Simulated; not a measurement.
# Gaps and forces of fluorite-type ZrO2, displaced supercell (96 atoms) up the ladder of functionals, part 2 of 4

What does exact exchange change in fluorite-type ZrO2, displaced supercell (96 atoms)?

Kohn-Sham DFT, PBE, PAW (set soft_2), plane waves.

The cell: 32 Zr and 64 O. Sampling is at Γ alone, for a cell whose shortest periodic width is 10 Å.

So far. Step 2 (Plane-wave single point): The r.m.s. force component of 2.0 eV/Å and the pressure of 15 GPa set the scale for the differences below.

### Step 3. Functional HSE06

HSE06 mixes in a quarter of exact exchange at short range, which counters self-interaction, at a higher cost.

This step: Kohn-Sham DFT, HSE06, PAW (set soft_2), plane waves.

File input.yaml:

```yaml
crystal:
  lattice:
    - [10.14, 0.0, 0.0]
    - [0.0, 10.14, 0.0]
    - [0.0, 0.0, 10.14]
  atoms:
    [... the 96 atom lines of step 2 ...]
kpoints:
  mp_grid: { grid: [1, 1, 1] }
hamiltonian:
  xc: hse06
scf:
  occupations: { method: fixed }
output:
  forces: true
  stress: true
  populations: true
  dos:
    method: { smearing: { sigma: 0.08 } }
    de: 0.1
    projected: { site_lists: { O: [O], Zr: [Zr] } }
  eigenvalues: true
```

The run is started by

```
$ dft run input.yaml --threads 4 --pin off --max-ram 8192MiB --backend cpu --events-out ev --progress --plain --runs-dir out
```

Output:

```text
Warning: output.stress: scf.convergence.dr2_threshold = 1e-7 eV (the SCF's general default) is looser than the 1.6e-9 eV advised for a printed stress (1e-10 eV for each atom of the cell: 96, of which 16 are counted). What an SCF threshold leaves in a stress goes as its square root, and in the free energy as the threshold itself, and one threshold admits the most on a small cell: [...]
Warning: output.stress: scf.exx.energy_threshold = 1e-6 eV is looser than the 1.6e-7 eV advised for a stress under a hybrid functional (1e-8 eV for each atom of the cell: 96, of which 16 are counted). Every SCF of the exchange loop can meet its threshold on dr2 while the loop round them stops early: [...]
exact exchange: scf.exx.singularity resolves to wigner_seitz, which cuts the screened interaction at the faces of the exchange supercell's Wigner-Seitz cell, so that each pair interacts once, at the shortest of its separations (the periodic images that this leaves out come, [...]
[...]
davidson cushion auto → on  (no smearing: the cushion is to keep the highest requested band from converging to the state above it; pin scf.eigensolver.cushion to override)
Crystal: 96 atoms, lattice volume = 1042.591 Å³
Basis set: ecut = 420 eV, 20341 PW (Γ), exchange–correlation on 144×144×144 points (8 copies of the dense FFT grid, shifted against one another)
Bands: 480, of which v1, the nominal top of the filled ones, is band 384 counted from 1 (383 counted from 0)
Symmetry: 1 space group operations
[...]
k-points: 1
[...]
SCF iter   1: F=—  HF=-170340.592173 eV  |F-HF|=—  |Δ(HF+E_count)|=         —  Δρ=7.11e-3  dr2=6.46e-1  ethr=1.77e-3  ⟨swp⟩=9.0  Hψ=2223  notcnv=0
[...]
SCF iter   5: F=—  HF=-170340.537269 eV  |F-HF|=—  |Δ(HF+E_count)|=   1.45e-3  Δρ=4.72e-4  dr2=1.76e-3  ethr=8.36e-7  ⟨swp⟩=3.0  Hψ=1174  notcnv=0
SCF iter   6: F=-170340.537372 eV  HF=-170340.537383 eV  |F-HF|=1.09e-5  |Δ(HF+E_count)|=   1.14e-4  Δρ=1.83e-4  dr2=2.06e-4  ethr=2.29e-7  ⟨swp⟩=3.0  Hψ=1157  notcnv=0
SCF 1 stopped early in 6 iterations: F = -170340.537372 eV  dr2 = 2.06e-4
[...]
Exchange kernel: α = 0.2500, screened, ω = 0.2079 Å⁻¹, Wigner–Seitz truncation, v(0) = 912.4881 eV·Å³, q-mesh 1×1×1, nearest image of the exchange supercell L = 10.14 Å, pair-density grid 50×50×50, without the augmentation charges, whose exchange is taken in its separable form (sized by the pseudopotential files, [...]
Frozen-core exchange: fock
SCF iter   1: F=—  HF=-170411.399064 eV  |F-HF|=—  |Δ(HF+E_count)|=         —  Δρ=1.42e-2  dr2=3.52e0  ethr=2.68e-7  ⟨swp⟩=7.0  Hψ=2870  notcnv=0
[...]
SCF iter   7: F=—  HF=-170410.693340 eV  |F-HF|=—  |Δ(HF+E_count)|=   9.05e-3  Δρ=4.07e-4  dr2=2.40e-3  ethr=9.46e-8  ⟨swp⟩=4.0  Hψ=1586  notcnv=0
SCF iter   8: F=-170410.692568 eV  HF=-170410.692720 eV  |F-HF|=1.52e-4  |Δ(HF+E_count)|=   6.20e-4  Δρ=9.85e-5  dr2=1.83e-4  ethr=9.46e-8  ⟨swp⟩=3.0  Hψ=1365  notcnv=0
SCF 2 stopped early in 8 iterations: F = -170410.692568 eV  dr2 = 1.83e-4
  Residual-converged pass: ⟨swp⟩=4.0  Hψ=1544  notcnv=0  max |occ|·‖R‖ = 5.8e-6 eV (tolerance 6.7e-6 eV)  dr2=1.83e-4  dr2_onsite=4.62e-6  max |Δocc| = 0.0e0
[...]
hybrid outer 1: dexx = +5.381e-1 eV, tail = 6.43e-4 eV
[...]
Frozen-core exchange: fock
SCF iter   1: F=—  HF=-170410.690011 eV  |F-HF|=—  |Δ(HF+E_count)|=         —  Δρ=7.75e-5  dr2=4.86e-5  ethr=4.18e-7  ⟨swp⟩=3.0  Hψ=1077  notcnv=0
[...]
SCF iter   6: F=—  HF=-170410.690017 eV  |F-HF|=—  |Δ(HF+E_count)|=   3.67e-7  Δρ=2.66e-6  dr2=6.22e-8  ethr=7.15e-12 (applied; sched 1.76e-12)  ⟨swp⟩=8.0  Hψ=1570  notcnv=0
SCF iter   7: F=-170410.690017 eV  HF=-170410.690017 eV  |F-HF|=1.14e-9  |Δ(HF+E_count)|=   1.68e-8  Δρ=4.70e-7  dr2=3.46e-9  ethr=1.07e-11 (applied; sched 1.76e-12)  ⟨swp⟩=3.0  Hψ=1191  notcnv=0
SCF 3 converged in 7 iterations: F = -170410.690017 eV  dr2 = 3.46e-9
[...]
hybrid outer 2: dexx = +1.667e-5 eV, tail = 4.82e-8 eV, Δε = 7.34e-3 eV (about 7.24e-5 eV left of the loop's levels), ΔF = 6.42e-3 eV/Å (tail 3.05e-4)
hybrid SCF converged: 2 outer / 15 inner (+6 warm-up), last move |dexx| = 1.67e-5 eV, tail = 4.82e-8 eV
Stability not checked: this state was not tested for a lower state beside it, because the functional holds exact exchange (a hybrid, or Hartree-Fock), whose exchange loop this test does not read (fock_operator; see scf.lower_state_search)
Free energy (F): -170410.690018 eV
Frozen-core exchange: fock
[...]
Internal energy: -170410.690018 eV  (E = F + TS)
E sigma→0 (E₀):  -170410.690018 eV
Fermi energy:    12.252545 eV
[...]
Σ components = -170410.690018   (vs F -170410.690018, Δ=0.00e0)
--- Forces (eV/Å), atoms counted from 1 ---
  atom   1  Zr    -0.59403961    -2.42157214    -0.04293304
  atom   2  O     -1.07140237     0.80930937     1.86230749
  atom   3  O     -1.42770970     0.48948944    -0.59361349
  atom   4  Zr     0.88907842     0.05396105     0.55066609
[...]
atom  96  O      2.86114682     0.70271711     0.17862032
  max |Σ_I F_I| component: 2.26e-4 eV/Å
--- Stress (GPa, compression-positive) ---
        7.655946       0.741019      -1.191583
        0.741019       7.974189       0.574855
       -1.191583       0.574855       7.977825
  P = ⅓ Tr σ = 7.8693 GPa (78.693 kbar)
--- Band table (eV) ---
[...]
--- Löwdin populations: 96 sites ---
  site symbol       q [e]
     0     Zr     10.4384
     1      O      6.7324
     2      O      6.7940
[...]
95      O      6.7705
  spilling = 0.005047 (of n_electrons = 768.000000)
```

Wall time 7.1 min (4 threads of Arm Neoverse V1, shared host); peak memory 4.3 GiB.

The program notes that the exchange threshold is loose for the stress and the SCF threshold is loose for the stress.

Forces differ from the reference by 130 meV/Å r.m.s., 6.6 % of their size; the pressure by -6.7 GPa and the gap by +1.4 eV. It took 7.1 min and 21 cycles; the reference's time can't be set against it, since the two runs asked for unlike analyses.

The run gave:

```yaml
free_energy: -170410.6900 eV
free_energy_per_atom: -1775.1114 eV/atom
scf_cycles: 21
pressure: 7.869 GPa
r_m_s_force_component: 2.06 eV/Å
longest_force: 8.119 eV/Å
fermi_energy: 12.25 eV
spacing_of_highest_filled_and_lowest_empty_level: 3.318 eV
spilling_of_the_projection: 0.005047
```

Length of the force by element:

| element | coordination | atoms | mean length of the force (eV/Å) | spread | least | most |
| --- | --- | --- | --- | --- | --- | --- |
| O | all | 64 | 2.84 | 1.38 | 0.432 | 7.68 |
| Zr | all | 32 | 3.85 | 1.86 | 0.650 | 8.12 |

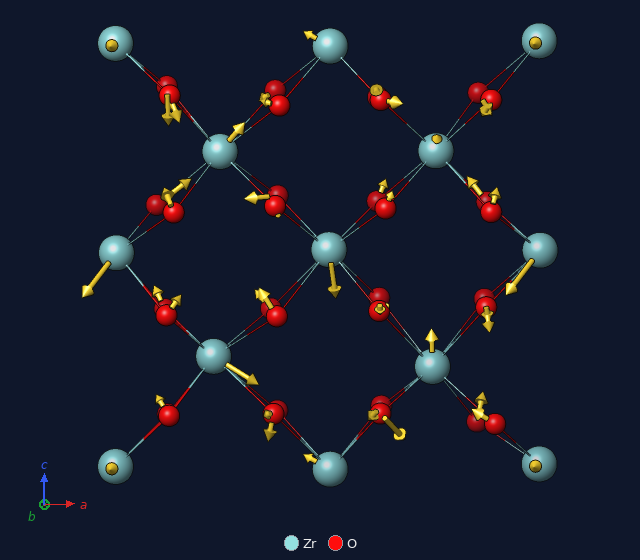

Forces as arrows; the longest in the cell is 8.12 eV/Å. Drawn is a slice 4 Å thick, seen along the normal of the ac plane.

Löwdin charges by element (they lack the spilled electrons, 0.040 e an atom on average):

```csv
element,coordination,atoms,mean charge (e),spread,least,most
O,all,64,-0.740,0.0342,-0.800,-0.657
Zr,all,32,1.60,0.0281,1.52,1.64
```

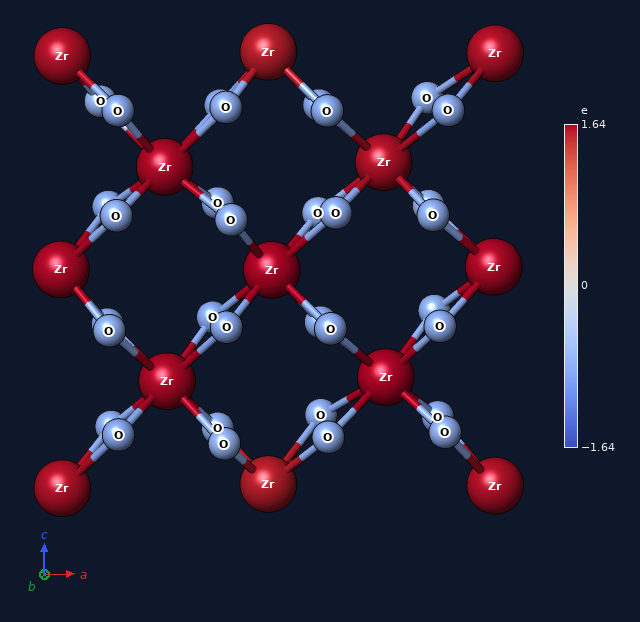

Atoms coloured by Löwdin charge. Drawn is a slice 4 Å thick, seen along the normal of the ac plane.

States in the cell by windows of 1 eV, zero at the Fermi level; the larger projections on atomic orbitals stand beside the total:

| from (eV) | to (eV) | total | O p | Zr d | O s |
| --- | --- | --- | --- | --- | --- |
| -18 | -17 | 18.5 | 0.1 | 1.3 | 15.8 |
| -17 | -9 | 0.0 | 0.0 | 0.0 | 0.0 |
| -9 | -8 | 1.9 | 1.4 | 0.4 | 0.0 |
| -8 | -7 | 11.9 | 8.2 | 2.9 | 0.0 |
| -7 | -6 | 48.5 | 35.2 | 11.2 | 0.2 |
| -6 | -5 | 61.8 | 45.5 | 13.8 | 0.4 |
| -5 | -4 | 62.5 | 50.9 | 7.7 | 1.0 |
| -4 | -3 | 67.9 | 57.4 | 6.9 | 0.9 |
| -3 | -2 | 56.6 | 49.2 | 5.1 | 0.6 |
| -2 | -1 | 41.9 | 38.4 | 2.4 | 0.2 |
| -1 | 0 | 29.9 | 27.9 | 1.3 | 0.1 |
| 0 | 1 | 1.0 | 0.9 | 0.1 | 0.0 |
| 1 | 3 | 0.0 | 0.0 | 0.0 | 0.0 |
| 3 | 4 | 13.7 | 1.4 | 11.8 | 0.1 |
| 4 | 5 | 48.4 | 3.6 | 43.3 | 0.4 |

The curve was stored every 0.10 eV, coarse against its broadening of 0.08 eV, so these counts are rough.

With fixed occupations the program's Fermi level is the highest filled level; weight inside the gap is the broadening of levels at its edges.

Between -26 and -18 eV lie 110 more states.

The stored curve holds about 512 of the 768 electrons; the rest, give or take the few that broadening carries across the Fermi level, lie in deeper levels below its range.

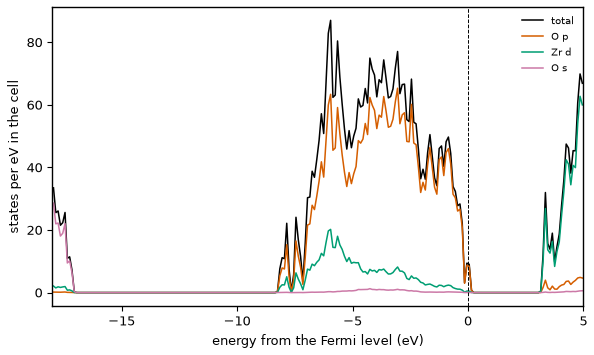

Total and projected density of states, with the broadening of the input.

The levels nearest the highest filled one (over half full), pooled over k-points and spins:

```csv
level less the highest filled one (eV),occupation
-0.519,2
-0.479,2
-0.385,2
-0.291,2
-0.283,2
0,2
3.32,0
3.34,0
3.41,0
3.58,0
3.68,0
3.86,0
```

### Step 4. Functional r2SCAN (500 eV)

The meta-GGA r2SCAN uses the kinetic energy density as well as the density and its gradient. Besides, the cutoff goes from 420 to 500 eV.

This step: Kohn-Sham DFT, r2SCAN, PAW (set soft_2), plane waves.

input.yaml: that of step 3 with these lines changed.

```diff
@@ -10,3 +10,3 @@
 hamiltonian:
-  xc: hse06
+  xc: r2scan
 scf:
```

Output:

```text
[...]
Crystal: 96 atoms, lattice volume = 1042.591 Å³
Basis set: ecut = 500 eV, 26529 PW (Γ), exchange–correlation on 300×300×300 points (64 copies of the dense FFT grid, shifted against one another)
Bands: 480, of which v1, the nominal top of the filled ones, is band 384 counted from 1 (383 counted from 0)
Symmetry: 1 space group operations
[...]
k-points: 1
[...]
SCF iter   1: F=—  HF=-170794.005758 eV  |F-HF|=—  |Δ(HF+E_count)|=         —  Δρ=1.92e-2  dr2=5.05e0  dr2_τ=7.12e0  ethr=1.77e-3  ⟨swp⟩=5.0  Hψ=1464  notcnv=0  defer=93
[...]
SCF iter   9: F=—  HF=-170795.975952 eV  |F-HF|=—  |Δ(HF+E_count)|=   1.28e-7  Δρ=3.73e-6  dr2=1.25e-7  dr2_τ=1.78e-8  ethr=1.30e-11  ⟨swp⟩=14.0  Hψ=2419  notcnv=0
SCF iter  10: F=-170795.975952 eV  HF=-170795.975952 eV  |F-HF|=1.09e-8  |Δ(HF+E_count)|=   1.24e-8  Δρ=1.63e-6  dr2=2.31e-8  dr2_τ=4.36e-9  ethr=1.30e-11  ⟨swp⟩=4.0  Hψ=1315  notcnv=0
SCF 1 converged in 10 iterations: F = -170795.975952 eV  dr2 = 2.31e-8
[...]
SCF converged after 10 iterations
Free energy (F): -170795.975952 eV
[...]
Internal energy: -170795.975952 eV  (E = F + TS)
E sigma→0 (E₀):  -170795.975952 eV
Fermi energy:    12.917230 eV
[...]
Σ components = -170795.975952   (vs F -170795.975952, Δ=0.00e0)
--- Forces (eV/Å), atoms counted from 1 ---
  atom   1  Zr    -0.60758604    -2.35485352    -0.05917211
  atom   2  O     -1.03538320     0.81342262     1.88489001
  atom   3  O     -1.45882241     0.44965907    -0.60055110
  atom   4  Zr     0.83211175    -0.06333853     0.48466812
[...]
atom  96  O      2.78567885     0.67028411     0.23085675
  max |Σ_I F_I| component: 3.78e-4 eV/Å
--- Stress (GPa, compression-positive) ---
       10.773048       0.746287      -1.285469
        0.746287      11.067867       0.678502
       -1.285468       0.678502      11.108679
  P = ⅓ Tr σ = 10.9832 GPa (109.832 kbar)
--- Band table (eV) ---
[...]
--- Löwdin populations: 96 sites ---
  site symbol       q [e]
     0     Zr     10.4901
     1      O      6.7094
     2      O      6.7696
[...]
95      O      6.7462
  spilling = 0.004590 (of n_electrons = 768.000000)
```

It took 54 s on 4 threads; peak memory 3.1 GiB.

Forces differ from the reference by 98 meV/Å r.m.s., 5.0 % of their size; the pressure by -3.6 GPa and the gap by +0.34 eV. It took 54 s and 10 cycles; the reference's time can't be set against it, since the two runs asked for unlike analyses.

### Step 5. Functional LDA

LDA has no gradient correction and tends to overbind.

This step: Kohn-Sham DFT, LDA, PAW (set soft_2), plane waves.

input.yaml: that of step 4 with these lines changed.

```diff
@@ -10,3 +10,3 @@
 hamiltonian:
-  xc: r2scan
+  xc: lda
 scf:
```

Output:

```text
[...]
Crystal: 96 atoms, lattice volume = 1042.591 Å³
Basis set: ecut = 420 eV, 20341 PW (Γ)
Bands: 480, of which v1, the nominal top of the filled ones, is band 384 counted from 1 (383 counted from 0)
Symmetry: 1 space group operations
[...]
k-points: 1
[...]
SCF iter   1: F=—  HF=-166173.041074 eV  |F-HF|=—  |Δ(HF+E_count)|=         —  Δρ=1.42e-2  dr2=1.84e0  ethr=1.77e-3  ⟨swp⟩=5.0  Hψ=1577  notcnv=0  defer=92
[...]
SCF iter   9: F=—  HF=-166172.575773 eV  |F-HF|=—  |Δ(HF+E_count)|=   3.46e-7  Δρ=5.34e-6  dr2=2.50e-7  ethr=1.30e-11  ⟨swp⟩=13.0  Hψ=2578  notcnv=0
SCF iter  10: F=-166172.575773 eV  HF=-166172.575773 eV  |F-HF|=1.72e-8  |Δ(HF+E_count)|=   3.45e-8  Δρ=2.16e-6  dr2=3.62e-8  ethr=1.30e-11  ⟨swp⟩=2.0  Hψ=1480  notcnv=0
SCF 1 converged in 10 iterations: F = -166172.575773 eV  dr2 = 3.62e-8
[...]
SCF converged after 10 iterations
Free energy (F): -166172.575773 eV
[...]
Internal energy: -166172.575773 eV  (E = F + TS)
E sigma→0 (E₀):  -166172.575773 eV
Fermi energy:    12.782943 eV
[...]
Σ components = -166172.575773   (vs F -166172.575773, Δ=0.00e0)
--- Forces (eV/Å), atoms counted from 1 ---
  atom   1  Zr    -0.54805166    -2.16904174     0.00729321
  atom   2  O     -0.93357392     0.71464480     1.70428958
  atom   3  O     -1.24308171     0.44465895    -0.56422265
  atom   4  Zr     0.72947036     0.02989869     0.51885127
[...]
atom  96  O      2.56507143     0.62431505     0.13391760
  max |Σ_I F_I| component: 7.08e-5 eV/Å
--- Stress (GPa, compression-positive) ---
        0.971177       0.727170      -1.187220
        0.727170       1.262228       0.573610
       -1.187220       0.573610       1.307717
  P = ⅓ Tr σ = 1.1804 GPa (11.804 kbar)
--- Band table (eV) ---
[...]
--- Löwdin populations: 96 sites ---
  site symbol       q [e]
     0     Zr     10.6272
     1      O      6.6410
     2      O      6.6996
[...]
95      O      6.6768
  spilling = 0.004629 (of n_electrons = 768.000000)
```

Run time: 27 s. Hardware: 4 threads; peak memory 1.6 GiB.

Forces differ from the reference by 86 meV/Å r.m.s., 4.4 % of their size; the pressure by -13 GPa and the gap by -0.088 eV.

### Step 6. Functional PBE0

PBE0 mixes in a quarter of exact exchange at all ranges.

This step: Kohn-Sham DFT, PBE0, PAW (set soft_2), plane waves.

input.yaml: that of step 5 with these lines changed.

```diff
@@ -10,3 +10,3 @@
 hamiltonian:
-  xc: lda
+  xc: pbe0
 scf:
```

Output:

```text
[...]
Crystal: 96 atoms, lattice volume = 1042.591 Å³
Basis set: ecut = 420 eV, 20341 PW (Γ), exchange–correlation on 144×144×144 points (8 copies of the dense FFT grid, shifted against one another)
Bands: 480, of which v1, the nominal top of the filled ones, is band 384 counted from 1 (383 counted from 0)
Symmetry: 1 space group operations
[...]
k-points: 1
[...]
SCF iter   1: F=—  HF=-170340.575283 eV  |F-HF|=—  |Δ(HF+E_count)|=         —  Δρ=7.09e-3  dr2=6.45e-1  ethr=1.77e-3  ⟨swp⟩=9.0  Hψ=2222  notcnv=0
[...]
SCF iter   5: F=—  HF=-170340.520913 eV  |F-HF|=—  |Δ(HF+E_count)|=   1.45e-3  Δρ=4.72e-4  dr2=1.76e-3  ethr=8.37e-7  ⟨swp⟩=3.0  Hψ=1174  notcnv=0
SCF iter   6: F=-170340.521016 eV  HF=-170340.521027 eV  |F-HF|=1.15e-5  |Δ(HF+E_count)|=   1.14e-4  Δρ=1.82e-4  dr2=2.06e-4  ethr=2.29e-7  ⟨swp⟩=3.0  Hψ=1157  notcnv=0
SCF 1 stopped early in 6 iterations: F = -170340.521016 eV  dr2 = 2.06e-4
[...]
Frozen-core exchange: fock
SCF iter   1: F=—  HF=-170408.286448 eV  |F-HF|=—  |Δ(HF+E_count)|=         —  Δρ=1.41e-2  dr2=3.48e0  ethr=2.69e-7  ⟨swp⟩=7.0  Hψ=2864  notcnv=0
[...]
SCF iter   6: F=—  HF=-170407.722640 eV  |F-HF|=—  |Δ(HF+E_count)|=   1.49e-2  Δρ=5.77e-4  dr2=3.92e-3  ethr=2.69e-7  ⟨swp⟩=4.0  Hψ=1581  notcnv=0
SCF iter   7: F=-170407.721416 eV  HF=-170407.721524 eV  |F-HF|=1.08e-4  |Δ(HF+E_count)|=   1.12e-3  Δρ=1.28e-4  dr2=2.57e-4  ethr=2.69e-7  ⟨swp⟩=3.0  Hψ=1282  notcnv=0
SCF 2 stopped early in 7 iterations: F = -170407.721416 eV  dr2 = 2.57e-4
[...]
hybrid outer 1: dexx = +7.294e-1 eV, tail = 7.81e-4 eV
Frozen-core exchange: fock
SCF iter   1: F=—  HF=-170407.719845 eV  |F-HF|=—  |Δ(HF+E_count)|=         —  Δρ=1.29e-4  dr2=2.60e-4  ethr=5.09e-7  ⟨swp⟩=3.0  Hψ=1082  notcnv=0
[...]
SCF iter   6: F=—  HF=-170407.719809 eV  |F-HF|=—  |Δ(HF+E_count)|=   2.25e-7  Δρ=2.03e-6  dr2=6.53e-8  ethr=5.00e-11  ⟨swp⟩=4.0  Hψ=1380  notcnv=0
SCF iter   7: F=-170407.719809 eV  HF=-170407.719809 eV  |F-HF|=9.02e-10  |Δ(HF+E_count)|=   1.55e-8  Δρ=5.74e-7  dr2=8.86e-9  ethr=7.38e-12  ⟨swp⟩=3.0  Hψ=1190  notcnv=0
SCF 3 converged in 7 iterations: F = -170407.719809 eV  dr2 = 8.86e-9
[...]
Free energy (F): -170407.719810 eV
Frozen-core exchange: fock
[...]
Internal energy: -170407.719810 eV  (E = F + TS)
E sigma→0 (E₀):  -170407.719810 eV
Fermi energy:    11.869069 eV
[...]
Σ components = -170407.719810   (vs F -170407.719810, Δ=-2.91e-11)
--- Forces (eV/Å), atoms counted from 1 ---
  atom   1  Zr    -0.59779996    -2.43026604    -0.04668574
  atom   2  O     -1.07594174     0.81438386     1.87022475
  atom   3  O     -1.43821955     0.48870629    -0.59413893
  atom   4  Zr     0.89696944     0.04720097     0.54536400
[...]
atom  96  O      2.86923188     0.70342420     0.18418225
  max |Σ_I F_I| component: 2.38e-4 eV/Å
--- Stress (GPa, compression-positive) ---
        7.785132       0.741330      -1.195474
        0.741330       8.104421       0.582622
       -1.195474       0.582622       8.106897
  P = ⅓ Tr σ = 7.9988 GPa (79.988 kbar)
--- Band table (eV) ---
[...]
--- Löwdin populations: 96 sites ---
  site symbol       q [e]
     0     Zr     10.4343
     1      O      6.7344
     2      O      6.7959
[...]
95      O      6.7725
  spilling = 0.005059 (of n_electrons = 768.000000)
```

Wall time 7 min (4 threads); peak memory 4.3 GiB; 27 min of CPU time.

Forces differ from the reference by 135 meV/Å r.m.s., 6.9 % of their size; the pressure by -6.6 GPa and the gap by +2.1 eV. It took 7 min and 20 cycles; the reference's time can't be set against it, since the two runs asked for unlike analyses.

(Part 2 of 4 ends here.)

[Logs are printed without paths, hosts, clocks, repeated set-up lines and the standing remarks that a program may print on its own settings, such as how far it seeks lower states.]

[Hosts, paths, dates, database ids (printed as entryN), source tags and the programs' standing remarks are cut or masked in the printed files.]
